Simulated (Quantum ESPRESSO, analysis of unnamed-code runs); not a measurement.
**InP (F-43m):Be_In (−1), modes by finite differences (Quantum ESPRESSO)**

Aim: the highest vibrational modes at Be_In in InP (F-43m), charge −1, from forces under small displacements. Model: a cell of 64 host atoms with 1 In taken out and 1 Be put in.

Program: Quantum ESPRESSO 7.5. Level of theory: Quantum ESPRESSO plane-wave DFT, PBE, GBRV 1.5 PBE potentials; relaxation and finite-displacement force constants of a defect supercell. Results are calculated unless marked as measured.

## 1. The starting structure

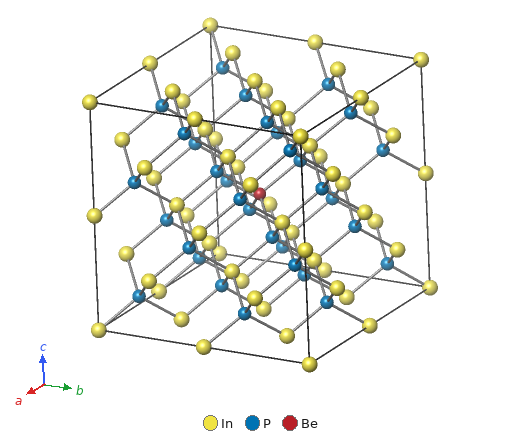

The starting structure, seen slightly off an axis (indium yellow, phosphorus blue, beryllium red). Bonds to atoms that aren't drawn are left out. Some periodic images of atoms are drawn too.

The cell holds 64 atoms: 31 In, 32 P and 1 Be. Its edges and angles: a = 11.874 Å, b = 11.874 Å, c = 11.874 Å, α = 90.0°, β = 90.0°, γ = 90.0°. It derives from InP. Nearest the centre at fractional (0.500, 0.500, 0.500): Be57 at 0.04 Å, P8 at 2.56 Å, P53 at 2.57 Å, P31 at 2.59 Å, P46 at 2.59 Å, In59 at 4.17 Å, In42 at 4.18 Å, In27 at 4.18 Å. The cell carries charge −1.

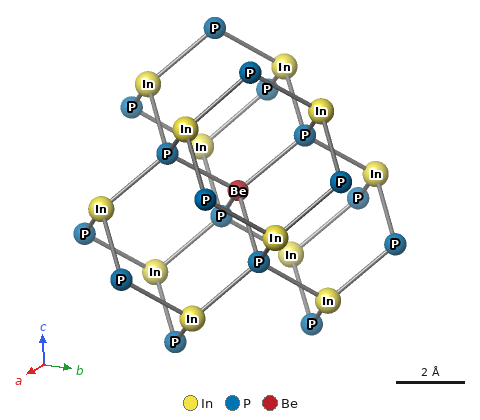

The atoms within 5 Å of the centre.

The host's cell was relaxed beforehand at this level; the supercell's shortest repeat is 11.9 Å, and it is sampled at the zone centre.

## 2. Relaxation

Harmonic modes want a structure without forces; the start is slightly displaced and has no symmetry.

Contents of pw.in:

```
&CONTROL
  calculation = 'relax'
  prefix = 'pwscf'
  outdir = './tmp'
  pseudo_dir = './pseudo'
  tprnfor = .true.
  disk_io = 'low'
  nstep = 90
  forc_conv_thr = 0.00047
  etot_conv_thr = 0.0001
/
&SYSTEM
  ibrav = 0
  nat = 64
  ntyp = 3
  ecutwfc = 45
  ecutrho = 360
  nbnd = 292
  occupations = 'smearing'
  smearing = 'fd'
  degauss = 0.00073499
  tot_charge = -1
  nosym = .true.
/
&ELECTRONS
  conv_thr = 6d-08
  electron_maxstep = 100
  mixing_beta = 0.5
/
&IONS
  ion_dynamics = 'bfgs'
/
ATOMIC_SPECIES
In   114.8180 in_pbe_v1.4.uspp.F.UPF
P     30.9738 p_pbe_v1.5.uspp.F.UPF
Be     9.0122 be_pbe_v1.4.uspp.F.UPF
CELL_PARAMETERS angstrom
  11.8742398762    0.0000000000    0.0000000000
   0.0000000000    0.0000000000  -11.8742398762
   0.0000000000   11.8742398762    0.0000000000
ATOMIC_POSITIONS crystal
In    -0.0010130309    0.0003137400   -0.0016729816
In     0.0005311227    0.2498614146    0.2514350980
In     0.2493018745   -0.0009458447    0.2490086350
In     0.2520651213    0.2515579886    0.0003445721
P      0.1237894823    0.1247437110    0.3770212061
P      0.1228119001    0.3764694321    0.1248942717
P      0.3742050589    0.1259010851    0.1243835321
P      0.3756990491    0.3757445924    0.3749203074
In     0.0005174704    0.0020755308    0.5010483054
In    -0.0003243114    0.2502187364    0.7487610819
In     0.2483711563    0.0000478587    0.7500261369
In     0.2496155488    0.2505004830    0.4986762186
P      0.1236213910    0.1247160420    0.8732880478
P      0.1235986262    0.3740947787    0.6264783634
P      0.3724762805    0.1263917311    0.6253437637
P      0.3750417592    0.3775118616    0.8750551176
In    -0.0002948684    0.4987847636   -0.0003231239
In    -0.0014924494    0.7513882650    0.2509323231
In     0.2495815005    0.4981699065    0.2489382817
In     0.2507177888    0.7491891064    0.0030718587
P      0.1260674276    0.6257662952    0.3760619832
P      0.1249115374    0.8755009383    0.1267058636
P      0.3752384989    0.6242304141    0.1249731897
P      0.3745390331    0.8746938144    0.3748075306
In     0.0001301428    0.4988684121    0.4989073329
In    -0.0016402918    0.7516200933    0.7484827043
In     0.2512215169    0.5012266508    0.7495444655
In     0.2485649337    0.7513325156    0.5005319892
P      0.1233930615    0.6265117276    0.8757756198
P      0.1245926836    0.8755625649    0.6249914586
P      0.3749316664    0.6256529607    0.6266911906
P      0.3734091944    0.8752586685    0.8726797516
In     0.4995550153    0.0005864518    0.0003348731
In     0.4993953653    0.2506565807    0.2490888060
In     0.7502024046   -0.0001268820    0.2495195237
In     0.7524016534    0.2519909778    0.0006052406
P      0.6271898618    0.1261892297    0.3754393675
P      0.6261458194    0.3757771679    0.1250223033
P      0.8741997270    0.1249392142    0.1237450585
P      0.8763501707    0.3744683987    0.3745893816
In     0.5023693888   -0.0003253122    0.4984656820
In     0.4996128970    0.2512958899    0.7486619066
In     0.7499806912    0.0006715249    0.7505480731
In     0.7500687082    0.2496253723    0.5009123220
P      0.6260973378    0.1243835323    0.8755828528
P      0.6273074749    0.3748364470    0.6257872149
P      0.8758968285    0.1254266018    0.6238389274
P      0.8760020273    0.3730440495    0.8757968342
In     0.5000132299    0.4975401622   -0.0018472691
In     0.5013805846    0.7482620062    0.2486625618
In     0.7500409325    0.5005310074    0.2477085749
In     0.7493571330    0.7510005719    0.0020096210
P      0.6246796207    0.6254787331    0.3746503850
P      0.6238453062    0.8736397386    0.1252767591
P      0.8757882328    0.6264524918    0.1238283472
P      0.8751502920    0.8757960497    0.3741074206
Be     0.4978781447    0.4988420912    0.5024639366
In     0.4987697225    0.7483041183    0.7511472864
In     0.7469814236    0.5004901028    0.7493065517
In     0.7508189002    0.7502910898    0.4998465602
P      0.6249262630    0.6222714290    0.8773411929
P      0.6243370189    0.8715986625    0.6238299327
P      0.8737623486    0.6249537888    0.6242756563
P      0.8756104554    0.8745061024    0.8762999176
K_POINTS gamma
```

Launch:

```sh
$ OMP_NUM_THREADS=1 mpirun -n 4 pw.x -in pw.in > pw.out
```

The log of the run:

```text
[shortened: banners, details of potentials and solvers, and blank lines are left out]
     gamma-point specific algorithms are used
     one sub-group per band group will be used
     scalapack distributed-memory algorithm (size of sub-group:  2*  2 procs)
     bravais-lattice index     =            0
     lattice parameter (alat)  =      22.4391  a.u.
     unit-cell volume          =   11298.3248 (a.u.)^3
     number of atoms/cell      =           64
     number of atomic types    =            3
     number of electrons       =       568.00
     number of Kohn-Sham states=          292
     kinetic-energy cutoff     =      45.0000  Ry
     charge density cutoff     =     360.0000  Ry
     scf convergence threshold =      6.0E-08
     mixing beta               =       0.5000
     number of iterations used =            8  plain     mixing
     energy convergence thresh.=      1.0E-04
     force convergence thresh. =      4.7E-04
     Exchange-correlation=  SLA  PW   PBX  PBC
                           (   1   4   3   4   0   0   0)
     nstep                     =           90
     crystal axes: (cart. coord. in units of alat)
               a(1) = (   1.000000   0.000000   0.000000 )
               a(2) = (   0.000000   0.000000  -1.000000 )
               a(3) = (   0.000000   1.000000   0.000000 )
     PseudoPot. # 1 for In read from file:
     in_pbe_v1.4.uspp.F.UPF
     Pseudo is Ultrasoft + core correction, Zval = 13.0
[...]
PseudoPot. # 2 for P  read from file:
     p_pbe_v1.5.uspp.F.UPF
     Pseudo is Ultrasoft + core correction, Zval =  5.0
[...]
PseudoPot. # 3 for Be read from file:
     be_pbe_v1.4.uspp.F.UPF
     Pseudo is Ultrasoft, Zval =  4.0
[...]
atomic species   valence    mass     pseudopotential
     In               13.00   114.81800     In( 1.00)
     P                 5.00    30.97380     P ( 1.00)
     Be                4.00     9.01220     Be( 1.00)
     No symmetry found
     site n.     atom                  positions (alat units)
         1        In     tau(   1) = (  -0.0010130  -0.0016730  -0.0003137  )
         2        In     tau(   2) = (   0.0005311   0.2514351  -0.2498614  )
         3        In     tau(   3) = (   0.2493019   0.2490086   0.0009458  )
         4        In     tau(   4) = (   0.2520651   0.0003446  -0.2515580  )
[...]
number of k points=     1  Fermi-Dirac smearing, width (Ry)=  0.0007
                       cart. coord. in units 2pi/alat
        k(    1) = (   0.0000000   0.0000000   0.0000000), wk =   2.0000000
     Dense  grid:   651820 G-vectors     FFT dimensions: ( 135, 135, 135)
     Smooth grid:   230332 G-vectors     FFT dimensions: (  96,  96,  96)
     starting charge     520.4947, renormalised to     568.0000
     Self-consistent Calculation
     iteration #  1     ecut=    45.00 Ry     beta= 0.50
     total energy              =   -4636.33374424 Ry
     estimated scf accuracy    <      76.99568509 Ry
     iteration #  2     ecut=    45.00 Ry     beta= 0.50
     total energy              =   -4661.91677366 Ry
     estimated scf accuracy    <       6.11023262 Ry
     iteration #  3     ecut=    45.00 Ry     beta= 0.50
     total energy              =   -4662.72998583 Ry
     estimated scf accuracy    <       0.64077401 Ry
[...]
estimated scf accuracy    <       0.00000799 Ry
     iteration # 10     ecut=    45.00 Ry     beta= 0.50
     total energy              =   -4662.87422259 Ry
     estimated scf accuracy    <       0.00000927 Ry
[... 161 further cycles ...]
     iteration #  7     ecut=    45.00 Ry     beta= 0.50
     total energy              =   -4662.96789026 Ry
     estimated scf accuracy    <          2.0E-09 Ry
     iteration #  8     ecut=    45.00 Ry     beta= 0.50
     End of self-consistent calculation
          k = 0.0000 0.0000 0.0000 ( 28778 PWs)   bands (ev):
   -93.2695  -7.9460  -7.9458  -7.9458  -7.9181  -7.9180  -7.9180  -7.9128
    -7.9127  -7.9126  -7.8999  -7.8997  -7.8995  -7.8932  -7.8792  -7.8791
    -7.8790  -7.8756  -7.8755  -7.8734  -7.8732  -7.8731  -7.8710  -7.8644
    -7.8643  -7.8642  -7.8578  -7.8576  -7.8205  -7.7956  -7.7955  -7.7954
[...]
the Fermi energy is     6.6584 ev
!    total energy              =   -4662.96789026 Ry
     estimated scf accuracy    <          1.9E-10 Ry
     smearing contrib. (-TS)   =      -0.00000000 Ry
     internal energy E=F+TS    =   -4662.96789026 Ry
     The total energy is F=E-TS. E is the sum of the following terms:
     one-electron contribution =   -1820.65706915 Ry
     hartree contribution      =    1279.02102755 Ry
     xc contribution           =   -1366.58036164 Ry
     ewald contribution        =   -2754.75148702 Ry
     convergence has been achieved in   8 iterations
     Forces acting on atoms (cartesian axes, Ry/au):
     atom    1 type  1   force =    -0.00005939    0.00005713    0.00008619
     atom    2 type  1   force =     0.00004819   -0.00022360    0.00003954
     atom    3 type  1   force =    -0.00044352   -0.00033220    0.00015132
     atom    4 type  1   force =    -0.00020182    0.00011258    0.00029149
[...]
Total force =     0.002118     Total SCF correction =     0.000051
     Energy error            =      1.3E-05 Ry
     Gradient error          =      4.8E-04 Ry/Bohr
     number of scf cycles    =  18
     number of bfgs steps    =  17
     energy             old  =   -4662.9678771626 Ry
     energy             new  =   -4662.9678902573 Ry
     CASE: energy            _new < energy            _old
     new trust radius        =       0.0024201758 bohr
     new conv_thr            =       0.0000000006 Ry
ATOMIC_POSITIONS (crystal)
In              -0.0000164355       -0.0000041611       -0.0002095079
In               0.0003171786        0.2505824903        0.2505761938
In               0.2507201287        0.0006341354        0.2507080998
In               0.2504901524        0.2509435795        0.0003168482
[...]
Self-consistent Calculation
     iteration #  1     ecut=    45.00 Ry     beta= 0.50
     total energy              =   -4662.96789055 Ry
     estimated scf accuracy    <       0.00001632 Ry
     iteration #  2     ecut=    45.00 Ry     beta= 0.50
     total energy              =   -4662.96789216 Ry
     estimated scf accuracy    <       0.00003798 Ry
     iteration #  3     ecut=    45.00 Ry     beta= 0.50
     total energy              =   -4662.96789809 Ry
     estimated scf accuracy    <       0.00000094 Ry
[...]
estimated scf accuracy    <       0.00000003 Ry
     iteration #  6     ecut=    45.00 Ry     beta= 0.50
     total energy              =   -4662.96789840 Ry
     estimated scf accuracy    <          8.4E-09 Ry
     iteration #  7     ecut=    45.00 Ry     beta= 0.50
     total energy              =   -4662.96789840 Ry
     estimated scf accuracy    <          1.9E-09 Ry
     iteration #  8     ecut=    45.00 Ry     beta= 0.50
     End of self-consistent calculation
          k = 0.0000 0.0000 0.0000 ( 28778 PWs)   bands (ev):
   -93.2673  -7.9459  -7.9458  -7.9457  -7.9181  -7.9180  -7.9180  -7.9127
    -7.9126  -7.9126  -7.8999  -7.8997  -7.8995  -7.8931  -7.8792  -7.8792
    -7.8789  -7.8756  -7.8754  -7.8733  -7.8731  -7.8730  -7.8710  -7.8643
    -7.8641  -7.8641  -7.8577  -7.8575  -7.8207  -7.7956  -7.7956  -7.7955
[...]
the Fermi energy is     6.6581 ev
!    total energy              =   -4662.96789840 Ry
     estimated scf accuracy    <          3.4E-10 Ry
     smearing contrib. (-TS)   =      -0.00000000 Ry
     internal energy E=F+TS    =   -4662.96789840 Ry
     The total energy is F=E-TS. E is the sum of the following terms:
     one-electron contribution =   -1820.62558272 Ry
     hartree contribution      =    1279.00544374 Ry
     xc contribution           =   -1366.58026996 Ry
     ewald contribution        =   -2754.76748945 Ry
     convergence has been achieved in   8 iterations
     Forces acting on atoms (cartesian axes, Ry/au):
     atom    1 type  1   force =     0.00001774    0.00014091    0.00005282
     atom    2 type  1   force =    -0.00002587   -0.00023113    0.00010148
     atom    3 type  1   force =    -0.00038583   -0.00017214    0.00008833
     atom    4 type  1   force =    -0.00030783   -0.00003422    0.00023026
[...]
Total force =     0.001780     Total SCF correction =     0.000079
     Energy error            =      8.1E-06 Ry
     Gradient error          =      3.9E-04 Ry/Bohr
     bfgs converged in  19 scf cycles and  18 bfgs steps
     (criteria: energy <  1.0E-04 Ry, force <  4.7E-04 Ry/Bohr)
     End of BFGS Geometry Optimization
     Final energy             =   -4662.9678984000 Ry
Begin final coordinates
ATOMIC_POSITIONS (crystal)
In              -0.0000164355       -0.0000041611       -0.0002095079
In               0.0003171786        0.2505824903        0.2505761938
In               0.2507201287        0.0006341354        0.2507080998
In               0.2504901524        0.2509435795        0.0003168482
[...]
End final coordinates
   JOB DONE.
```

The job ended after 41 min (4 MPI ranks of Arm Neoverse V1, shared host; peak memory 3.8 GiB).

(Continued in part 2 of 2.)

[Logs are printed without paths, hosts, clocks, repeated set-up lines and the standing remarks that a program may print on its own settings, such as how far it seeks lower states.]

[Hosts, paths, dates, database ids (printed as entryN), source tags and the programs' standing remarks are cut or masked in the printed files.]
